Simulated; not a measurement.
## TiC/GaN/TaC: conductance against the thickness of the layer

How fast does the current through TiC/GaN/TaC fall with each added layer? The lower electrode is TiC rock salt(111), the upper one TaC rock salt(111); the barrier is GaN wurtzite(0001) (whole bilayers). In the first transport cell, after relaxation, the nearest pair of electrode and barrier is C–N at 3.14 Å, at a slant, too long for a bond, at the lower face and C–Ga at 2.52 Å, at a slant, at the upper one. A gap without bonds adds to the barrier. All share a net of side 3.062 Å, which strains the lower electrode by +0.0 %, the upper one by -3.3 % and the barrier by -4.9 %, against typed lattice constants near PBE's. The first steps treat the bulk electrodes alone.

Calculated with an electronic-structure code; PBE DFT, plane waves, PAW files, in the first sound run; inputs show where later runs differ.

## (1) The structure

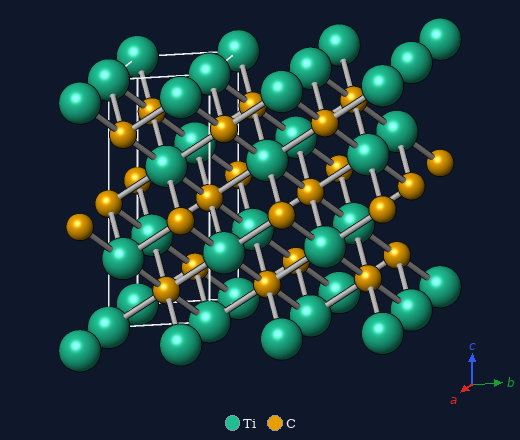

The cell as given, slightly off an axis (titanium teal, carbon orange). 2×3×1 cells are drawn. Bonds to atoms that aren't drawn are left out. Some periodic images of atoms are drawn too.

## (2) Layer spacing of the electrode, electrode TiC rock salt(111)

The electrode is held to the junction's net and relaxed along the normal; its spacing is used for the ideal lead layers.

File input.yaml:

```yaml
crystal:
  lattice:
    - [3.062, 0.0, 0.0]
    - [-1.531, 2.6517697864, 0.0]
    - [0.0, 0.0, 7.4993896798]
  atoms:
    - { symbol: Ti, position: [0.0, 0.0, 0.0] }
    - { symbol: C, position: [0.3333333333, 0.6666666667, 0.1666666667] }
    - { symbol: Ti, position: [0.6666666667, 0.3333333333, 0.3333333333] }
    - { symbol: C, position: [0.0, 0.0, 0.5] }
    - { symbol: Ti, position: [0.3333333333, 0.6666666667, 0.6666666667] }
    - { symbol: C, position: [0.6666666667, 0.3333333333, 0.8333333333] }
kpoints:
  mp_grid: { grid: [12, 12, 4] }
scf:
  occupations: { method: fermi_dirac, width: 0.1 }
  max_iter: 150
hamiltonian:
  xc: pbe
relax:
  f_tol: 0.01
  max_steps: 40
  cell: { fix: [a, b, angles] }
```

The run is started by

```bash
$ dft run input.yaml --threads 4 --pin off --max-ram 12288MiB --backend cpu --events-out ev --progress --plain --runs-dir out
```

Numbers of over 12 decimals in the logs are rounded to 6 here.

The log of the run:

```text
Engine: dft, aarch64-unknown-linux-gnu
Pseudopotentials: kind: paw
Pseudopotential: Ti, paw, valence charge 12, recommended cutoff 420 eV (normal), Ti.paw
Pseudopotential: C, paw, valence charge 4, recommended cutoff 420 eV (normal), C.paw
Functional definition: PBE
  parameter kappa = 0.804
  parameter beta = 0.066725
  exchange = pbe_x(kappa = kappa, mu = beta*pi^2/3)
  correlation = pbe_c(beta = beta)
Crystal: 6 atoms, lattice volume = 60.893 Å³
Basis set: ecut = 420 eV, 1213 PW (Γ), exchange–correlation on 48×48×108 points (8 copies of the dense FFT grid, shifted against one another)
Bands: 30, of which v1, the nominal top of the filled ones, is band 24 counted from 1 (23 counted from 0)
Symmetry: 36 space group operations
Space group: R-3m (ITA 166), of the structure as read, at distance tolerance 3.9e-5 Å
k-points: 69 of 576
Non-local potential: Ti, projectors of the file, l = 0: 3, l = 1: 2, l = 2: 3, l = 3: 1
Non-local potential: C, projectors of the file, l = 0: 2, l = 1: 2, l = 2: 1
PAW form: soft (Blöchl's): semilocal exchange-correlation on the pseudo side does not see the compensation charge
PAW one-centre angular grid: Ti, 590 points (default); XC on 64 Gauss nodes
PAW one-centre angular grid: C, 110 points (default); XC on 64 Gauss nodes
Initial density: superposition of atomic densities (neutral atoms: chi_scale 0, normalization atom), corrected by the library's trained network
Initial wavefunctions: pseudopotential atomic-orbital guess
Functional: x = pbe(κ = 0.804, μ = 0.219515), c = pbe(β = 0.066725)
SCF iter   1: F=—  HF=-8256.832055 eV  |F-HF|=—  |Δ(HF+E_count)|=         —  Δρ=3.69e-3  dr2=5.80e-3  ethr=1.77e-3  ⟨swp⟩=4.0  Hψ=7763  notcnv=0
preconditioner: auto → Kerker (q_TF=auto, 2.622 Å⁻¹)  [metal: Δε(μ)=0.066 eV  Ē_g=6.767 eV  σ=0.100 eV  W_gap=0.16  n_scr=24 (ndim 8)  ℏωp=23.3 eV  f_vac=0.000  D(μ)=0.86/eV (n_scr^D=2)]
SCF iter   2: F=—  HF=-8256.830900 eV  |F-HF|=—  |Δ(HF+E_count)|=   1.16e-3  Δρ=1.75e-3  dr2=8.55e-4  ethr=1.21e-5  ⟨swp⟩=2.2  Hψ=3172  notcnv=0
SCF iter   3: F=—  HF=-8256.830935 eV  |F-HF|=—  |Δ(HF+E_count)|=   3.49e-5  Δρ=9.80e-4  dr2=2.86e-4  ethr=1.78e-6  ⟨swp⟩=2.2  Hψ=2541  notcnv=0
SCF iter   4: F=—  HF=-8256.830943 eV  |F-HF|=—  |Δ(HF+E_count)|=   7.75e-6  Δρ=1.25e-4  dr2=7.42e-6  ethr=5.96e-7  ⟨swp⟩=2.3  Hψ=2593  notcnv=0
SCF iter   5: F=—  HF=-8256.830860 eV  |F-HF|=—  |Δ(HF+E_count)|=   8.28e-5  Δρ=2.35e-5  dr2=1.98e-7  ethr=1.54e-8  ⟨swp⟩=2.0  Hψ=2894  notcnv=0
SCF iter   6: F=-8256.830860 eV  HF=-8256.830860 eV  |F-HF|=9.99e-10  |Δ(HF+E_count)|=  5.75e-10  Δρ=7.30e-6  dr2=2.16e-8  ethr=2.08e-10  ⟨swp⟩=4.0  Hψ=6105  notcnv=0
SCF 1 converged in 6 iterations: F = -8256.830860 eV  dr2 = 2.16e-8
  greatest PAW one-centre occupation: 0.999 electrons in one spin orbital (limit 2), on the Ti atom at site 4 (counted from 0), in its partial waves of l = 0
relax step   1: F+E_penalty+E_count = -8256.83085981 eV  Δ(F+E_penalty+E_count) = +0.000e0 eV  max|allowed force component| = 4.953e-26 eV/Å  Δτ_max = 0.0000 Å  P = +0.525 GPa  Ω = 60.893 Å³  fix = [a, b, alpha, beta, gamma]  reactions: a +0.508, b +0.508 GPa  (6 SCF iters, dr2 threshold 1.00e-7 eV, accepted)
Crystal: 6 atoms, lattice volume = 60.982 Å³
Initial density: handed on by an earlier stage of this run
Initial wavefunctions: those handed on with the density
iter 1 solved again at ethr=2.33e-7 eV; its pass at ethr=3.10e-3 eV (dr2=1.12e-4 eV) is discarded
SCF iter   1: F=—  HF=-8256.830909 eV  |F-HF|=—  |Δ(HF+E_count)|=         —  Δρ=3.70e-4  dr2=1.02e-4  ethr=2.33e-7  ⟨swp⟩=2.0  Hψ=10238  notcnv=0
preconditioner: auto → Kerker (q_TF=auto, 2.622 Å⁻¹)  [metal: Δε(μ)=0.059 eV  Ē_g=6.778 eV  σ=0.100 eV  W_gap=0.15  n_scr=24 (ndim 8)  ℏωp=23.3 eV  f_vac=0.000  D(μ)=0.85/eV (n_scr^D=2)]
SCF iter   2: F=—  HF=-8256.830823 eV  |F-HF|=—  |Δ(HF+E_count)|=   8.62e-5  Δρ=1.25e-4  dr2=6.32e-6  ethr=2.12e-7  ⟨swp⟩=2.0  Hψ=2903  notcnv=0
SCF iter   3: F=—  HF=-8256.830822 eV  |F-HF|=—  |Δ(HF+E_count)|=   8.08e-7  Δρ=6.08e-5  dr2=1.51e-6  ethr=1.25e-9  ⟨swp⟩=4.1  Hψ=6454  notcnv=0
SCF iter   4: F=-8256.830822 eV  HF=-8256.830822 eV  |F-HF|=3.10e-8  |Δ(HF+E_count)|=   1.62e-7  Δρ=1.38e-5  dr2=8.70e-8  ethr=1.25e-9  ⟨swp⟩=4.0  Hψ=6147  notcnv=0
SCF 2 converged in 4 iterations: F = -8256.830822 eV  dr2 = 8.70e-8
relax step   2: F+E_penalty+E_count = -8256.83082230 eV  Δ(F+E_penalty+E_count) = +3.750e-5 eV  max|allowed force component| = 1.735e-26 eV/Å  Δτ_max = 0.0000 Å  P = +0.152 GPa  Ω = 60.982 Å³  energy of the carried Pulay correction = -1.518e-4 eV  fix = [a, b, alpha, beta, gamma]  reactions: a +0.302, b +0.302 GPa  (4 SCF iters, dr2 threshold 6.00e-7 eV, accepted)
Crystal: 6 atoms, lattice volume = 60.964 Å³
iter 1 solved again at ethr=1.01e-8 eV; its pass at ethr=3.10e-3 eV (dr2=4.84e-6 eV) is discarded
SCF iter   1: F=—  HF=-8256.830932 eV  |F-HF|=—  |Δ(HF+E_count)|=         —  Δρ=7.69e-5  dr2=4.43e-6  ethr=1.01e-8  ⟨swp⟩=2.0  Hψ=10230  notcnv=0
preconditioner: auto → Kerker (q_TF=auto, 2.622 Å⁻¹)  [metal: Δε(μ)=0.056 eV  Ē_g=6.783 eV  σ=0.100 eV  W_gap=0.14  n_scr=24 (ndim 8)  ℏωp=23.3 eV  f_vac=0.000  D(μ)=0.84/eV (n_scr^D=2)]
SCF iter   2: F=—  HF=-8256.830863 eV  |F-HF|=—  |Δ(HF+E_count)|=   6.90e-5  Δρ=2.17e-5  dr2=1.93e-7  ethr=9.22e-9  ⟨swp⟩=2.0  Hψ=2905  notcnv=0
SCF iter   3: F=-8256.830863 eV  HF=-8256.830863 eV  |F-HF|=5.09e-9  |Δ(HF+E_count)|=   2.71e-8  Δρ=8.98e-6  dr2=2.54e-8  ethr=1.15e-10  ⟨swp⟩=4.1  Hψ=6222  notcnv=0
SCF 3 converged in 3 iterations: F = -8256.830863 eV  dr2 = 2.54e-8
relax step   3: F+E_penalty+E_count = -8256.83086300 eV  Δ(F+E_penalty+E_count) = -4.069e-5 eV  max|allowed force component| = 1.009e-26 eV/Å  Δτ_max = 0.0000 Å  P = +0.230 GPa  Ω = 60.964 Å³  energy of the carried Pulay correction = -1.199e-4 eV  fix = [a, b, alpha, beta, gamma]  reactions: a +0.345, b +0.345 GPa  (3 SCF iters, dr2 threshold 5.53e-8 eV, accepted)
Initial wavefunctions: pseudopotential atomic-orbital guess (no wavefunctions were taken with the density)
iter 1 solved again at ethr=3.11e-8 eV; its pass at ethr=3.10e-3 eV (dr2=1.49e-5 eV) is discarded
SCF iter   1: F=—  HF=-8256.831073 eV  |F-HF|=—  |Δ(HF+E_count)|=         —  Δρ=1.24e-5  dr2=3.64e-8  ethr=3.11e-8  ⟨swp⟩=3.2  Hψ=12256  notcnv=0
preconditioner: auto → Kerker (q_TF=auto, 2.622 Å⁻¹)  [metal: Δε(μ)=0.056 eV  Ē_g=6.782 eV  σ=0.100 eV  W_gap=0.14  n_scr=24 (ndim 8)  ℏωp=23.3 eV  f_vac=0.000  D(μ)=0.85/eV (n_scr^D=2)]
SCF iter   2: F=—  HF=-8256.831004 eV  |F-HF|=—  |Δ(HF+E_count)|=   6.86e-5  Δρ=6.66e-6  dr2=9.78e-9  ethr=7.58e-11  ⟨swp⟩=2.4  Hψ=3477  notcnv=0
SCF iter   3: F=—  HF=-8256.831004 eV  |F-HF|=—  |Δ(HF+E_count)|=   5.22e-9  Δρ=2.28e-6  dr2=3.35e-9  ethr=2.04e-11  ⟨swp⟩=2.0  Hψ=3483  notcnv=0
SCF iter   4: F=—  HF=-8256.831004 eV  |F-HF|=—  |Δ(HF+E_count)|=  6.17e-10  Δρ=4.35e-7  dr2=6.05e-11  ethr=6.98e-12  ⟨swp⟩=2.0  Hψ=2835  notcnv=0
SCF iter   5: F=-8256.831004 eV  HF=-8256.831004 eV  |F-HF|=0.00e0  |Δ(HF+E_count)|=  1.64e-11  Δρ=9.75e-8  dr2=5.77e-12  ethr=1.00e-12  ⟨swp⟩=4.0  Hψ=6079  notcnv=0
SCF 4 converged in 5 iterations: F = -8256.831004 eV  dr2 = 5.77e-12
relax step   4: F+E_penalty+E_count = -8256.83100449 eV  Δ(F+E_penalty+E_count) = -1.415e-4 eV  max|allowed force component| = 2.467e-27 eV/Å  Δτ_max = 0.0000 Å  P = +0.232 GPa  Ω = 60.964 Å³  fix = [a, b, alpha, beta, gamma]  reactions: a +0.346, b +0.346 GPa  stress off target by 4.31e-3 GPa on what of the cell is left free  SCF on the basis re-selected at this cell (its energy is not comparable with the rows above)  (5 SCF iters)
basis re-selected at this cell: Δ(F+E_penalty+E_count) = -1.415e-4 eV, ΔP = +0.003 GPa vs the last step (what re-selecting the basis moved, of the pressure what is left beyond the Pulay correction that the steps carried, after the strain that the cell walked since its last selection, with what the two solves' SCF thresholds leave and, on support functions, any second-order correction that the steps lacked; it is no m [...]
SCF converged after 5 iterations
Free energy (F): -8256.831004 eV
Harris-Foulkes:  -8256.831004 eV  (|F-HF|=0.00e0)
Internal energy: -8256.801707 eV  (E = F + TS)
E sigma→0 (E₀):  -8256.816356 eV
Entropy (-TS):   -0.029297 eV (-4.883 meV/atom)
Fermi energy:    14.701900 eV
--- Per-component energies (eV) ---
  E_band       = -332.972387
  E_kinetic    = 1086.965403
  E_local      = -2326.647321  (includes V_loc(G=0)·N_el)
  E_nonlocal   = 95.876219
  E_hartree    = 944.391367
  E_xc         = -442.252246
  E_vxc        = -552.292131  (∫ρ·V_xc dr)
  E_paw        = -3435.707672  (= ΣΔE_a)
  E_vpaw       = -525.657776  (= ΣTr[D̂ρ^β])
  E_aug_tail   = 0.000452  (compensation charges beyond the density's cutoff)
  E_ewald      = -4179.427908
  E_smearing   = -0.029297  (= −TS)
  E_closure    = -0.000000  (closes the sum)
  Σ components = -8256.831004   (vs F -8256.831004, Δ=0.00e0)
--- Forces (eV/Å), atoms counted from 1 ---
  atom   1  Ti     0.00000000     0.00000000     0.00000000
  atom   2  C      0.00000000     0.00000000     0.00000000
  atom   3  Ti     0.00000000     0.00000000     0.00000000
  atom   4  C      0.00000000     0.00000000     0.00000000
  atom   5  Ti     0.00000000     0.00000000     0.00000000
  atom   6  C     -0.00000000    -0.00000000    -0.00000000
  max |Σ_I F_I| component: 3.14e-27 eV/Å
--- Stress (GPa, compression-positive) ---
        0.346089       0.000000      -0.000000
       -0.000000       0.346089       0.000000
       -0.000000       0.000000       0.004314
  P = ⅓ Tr σ = 0.2322 GPa (2.322 kbar)
--- Relaxed structure (3 steps of the walk, 3 accepted, 1 SCFs on fresh bases) ---
  F+E_penalty+E_count = -8256.83100449 eV   max|allowed force component| = 2.467e-27 eV/Å   (the final SCF, on the basis selected at the relaxed cell)
  cell:  # Å, volume = 60.9636 Å³
    - [3.062000, 0, 0]
    - [-1.531000, 2.651770, 0]
    - [0, 0, 7.508098]
  atoms:
    - { symbol: Ti, position: [0, 0, 0] }
    - { symbol: C, position: [0.333333, 0.666667, 0.166667] }
    - { symbol: Ti, position: [0.666667, 0.333333, 0.333333] }
    - { symbol: C, position: [0, 0, 0.500000] }
    - { symbol: Ti, position: [0.333333, 0.666667, 0.666667] }
    - { symbol: C, position: [0.666667, 0.333333, 0.833333] }
```

Elapsed: 6.2 s, on 4 threads of Arm Neoverse V1, shared host; peak memory 0.44 GiB.

The steps of the relaxation:

| step | energy less that of the first step (eV) | largest force component (eV/Å) | pressure (GPa) | volume (Å³) |
| --- | --- | --- | --- | --- |
| 1 | 0.0000 | 0.0000 | 0.52 | 60.89 |
| 2 | 0.0000 | 0.0000 | 0.15 | 60.98 |
| 3 | 0.0000 | 0.0000 | 0.23 | 60.96 |
| 4* | -0.0001 | 0.0000 | 0.23 | 60.96 |

Relaxation steps marked * repeat the geometry before them on a plane-wave basis chosen anew for their cell, so energy and pressure can jump there.

Forces are held to the 36 operations that the run works with; a distortion that breaks them can't arise in this run.

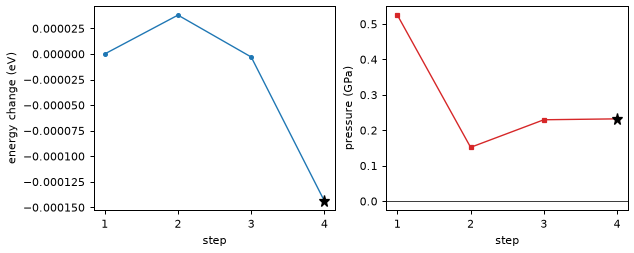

Energy and pressure along the relaxation. Stars mark steps on a basis chosen anew.

| cell as run | before | after | change |
| --- | --- | --- | --- |
| a (Å) | 3.062 | 3.062 | +0.0 % |
| b (Å) | 3.062 | 3.062 | +0.0 % |
| c (Å) | 7.499 | 7.508 | +0.1 % |
| volume (Å³/atom) | 10.15 | 10.16 | +0.1 % |

The relaxed structure:

```cif
data_structure
_symmetry_space_group_name_H-M 'P 1'
_symmetry_Int_Tables_number 1
_cell_length_a 3.0620
_cell_length_b 3.0620
_cell_length_c 7.5081
_cell_angle_alpha 90.000
_cell_angle_beta 90.000
_cell_angle_gamma 120.000
_cell_volume 60.96
loop_
_atom_site_label
_atom_site_type_symbol
_atom_site_fract_x
_atom_site_fract_y
_atom_site_fract_z
_atom_site_occupancy
Ti1 Ti 0.00000 0.00000 0.00000 1
C2 C 0.33333 0.66667 0.16667 1
Ti3 Ti 0.66667 0.33333 0.33333 1
C4 C 0.00000 0.00000 0.50000 1
Ti5 Ti 0.33333 0.66667 0.66667 1
C6 C 0.66667 0.33333 0.83333 1
```

This step gave:

- free energy: -8256.8310 eV
- Fermi energy: 14.70 eV
- pressure: 0.2322 GPa

## (3) Layer spacing of the electrode, electrode TaC rock salt(111)

System of this step: TaC. Symmetry: R-3m, No. 166, trigonal system. Conventional cell: a = 3.062 Å, b = 3.062 Å, c = 7.941 Å, α = 90.00°, β = 90.00°, γ = 120.00°. Ta has 6 C at 2.21 Å nearest. Nearest to C lie 6 Ta at 2.21 Å. Farther neighbours are not listed.

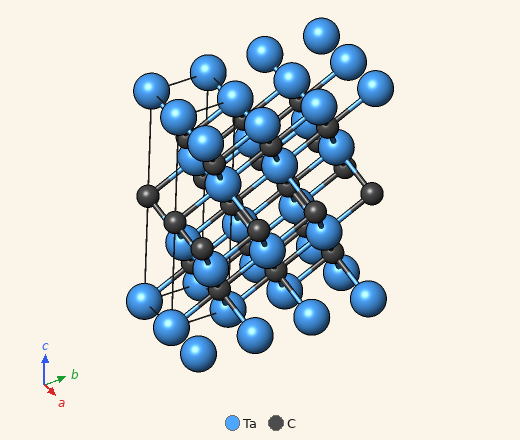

The cell of this step (tantalum blue, carbon dark grey). Bonds to atoms that aren't drawn are left out. 2×3×1 cells are drawn. Some periodic images of atoms are drawn too.

The electrode is held to the junction's net and relaxed along the normal; its spacing is used for the ideal lead layers.

input.yaml, the sections that differ from step 2:

```yaml
crystal:
  lattice:
    - [3.062, 0.0, 0.0]
    - [-1.531, 2.6517697864, 0.0]
    - [0.0, 0.0, 7.9410626358]
  atoms:
    - { symbol: Ta, position: [0.0, 0.0, 0.0] }
    - { symbol: C, position: [0.3333333333, 0.6666666667, 0.1666666667] }
    - { symbol: Ta, position: [0.6666666667, 0.3333333333, 0.3333333333] }
    - { symbol: C, position: [0.0, 0.0, 0.5] }
    - { symbol: Ta, position: [0.3333333333, 0.6666666667, 0.6666666667] }
    - { symbol: C, position: [0.6666666667, 0.3333333333, 0.8333333333] }
# kpoints, scf, hamiltonian, relax: as in step 2
```

The log of the run:

```text
[...]
Crystal: 6 atoms, lattice volume = 64.479 Å³
Basis set: ecut = 420 eV, 1239 PW (Γ), exchange–correlation on 48×48×108 points (8 copies of the dense FFT grid, shifted against one another)
Bands: 32, of which v1, the nominal top of the filled ones, is band 26 counted from 1 (25 counted from 0)
Symmetry: 36 space group operations
[...]
k-points: 69 of 576
[...]
SCF iter   1: F=—  HF=-30552.895833 eV  |F-HF|=—  |Δ(HF+E_count)|=         —  Δρ=2.11e-3  dr2=1.65e-3  ethr=1.77e-3  ⟨swp⟩=5.3  Hψ=9033  notcnv=0
[...]
SCF iter   6: F=-30552.896029 eV  HF=-30552.896029 eV  |F-HF|=4.47e-10  |Δ(HF+E_count)|=   5.70e-9  Δρ=2.28e-6  dr2=2.24e-9  ethr=1.96e-10  ⟨swp⟩=4.0  Hψ=6968  notcnv=0
SCF 1 converged in 6 iterations: F = -30552.896029 eV  dr2 = 2.24e-9
[...]
relax step   1: F+E_penalty+E_count = -30552.89602907 eV  Δ(F+E_penalty+E_count) = +0.000e0 eV  max|allowed force component| = 7.305e-27 eV/Å  Δτ_max = 0.0000 Å  P = +15.096 GPa  Ω = 64.479 Å³  fix = [a, b, alpha, beta, gamma]  reactions: a +22.652, b +22.652 GPa  (6 SCF iters, dr2 threshold 1.00e-7 eV, accepted)
[...]
SCF iter   3: F=-30552.896029 eV  HF=-30552.896029 eV  |F-HF|=0.00e0  |Δ(HF+E_count)|=  5.46e-11  Δρ=3.49e-7  dr2=5.78e-11  ethr=1.00e-12  ⟨swp⟩=3.0  Hψ=8400  notcnv=0
SCF 2 converged in 3 iterations: F = -30552.896029 eV  dr2 = 5.78e-11
relax step   2: F+E_penalty+E_count = -30552.89602907 eV  Δ(F+E_penalty+E_count) = -4.948e-10 eV  max|allowed force component| = 1.236e-27 eV/Å  Δτ_max = 0.0000 Å  P = +15.096 GPa  Ω = 64.479 Å³  fix = [a, b, alpha, beta, gamma]  reactions: a +22.652, b +22.652 GPa  stress off target by 1.74e-2 GPa on what of the cell is left free  SCF on the basis re-selected at this cell (its energy is not comparable with the rows above)  (3 SCF iters)
[...]
SCF converged after 3 iterations
Free energy (F): -30552.896029 eV
[...]
Internal energy: -30552.835131 eV  (E = F + TS)
E sigma→0 (E₀):  -30552.865580 eV
Entropy (-TS):   -0.060898 eV (-10.150 meV/atom)
Fermi energy:    20.615838 eV
[...]
--- Stress (GPa, compression-positive) ---
       22.652221      -0.000000       0.000000
        0.000000      22.652221       0.000000
        0.000000       0.000000      -0.017407
  P = ⅓ Tr σ = 15.0957 GPa (150.957 kbar)
--- Relaxed structure (1 steps of the walk, 1 accepted, 1 SCFs on fresh bases) ---
[...]
cell:  # Å, volume = 64.4792 Å³
    - [3.062000, 0.0, 0.0]
    - [-1.531000, 2.651770, 0.0]
    - [0.0, 0.0, 7.9410626358]
  atoms:
    - { symbol: Ta, position: [0.0, 0.0, 0.0] }
    - { symbol: C, position: [0.333333, 0.666667, 0.166667] }
    - { symbol: Ta, position: [0.666667, 0.333333, 0.333333] }
    - { symbol: C, position: [0.0, 0.0, 0.500000] }
    - { symbol: Ta, position: [0.333333, 0.666667, 0.666667] }
    - { symbol: C, position: [0.666667, 0.333333, 0.833333] }
```

Elapsed: 3.5 s, on 4 threads; peak memory 0.44 GiB; 13 s of CPU time.

Little changed from the start: no atom moved by 0.005 Å and no cell edge by 0.1 %.

This step gave:

| Quantity | Value |
| --- | --- |
| free energy | -30552.8960 eV |
| Fermi energy | 20.62 eV |
| pressure | 15.10 GPa |

(Continued in part 2 of 6.)

[Logs are printed without paths, hosts, clocks, repeated set-up lines and the standing remarks that a program may print on its own settings, such as how far it seeks lower states.]

[Hosts, paths, dates, database ids (printed as entryN), source tags and the programs' standing remarks are cut or masked in the printed files.]
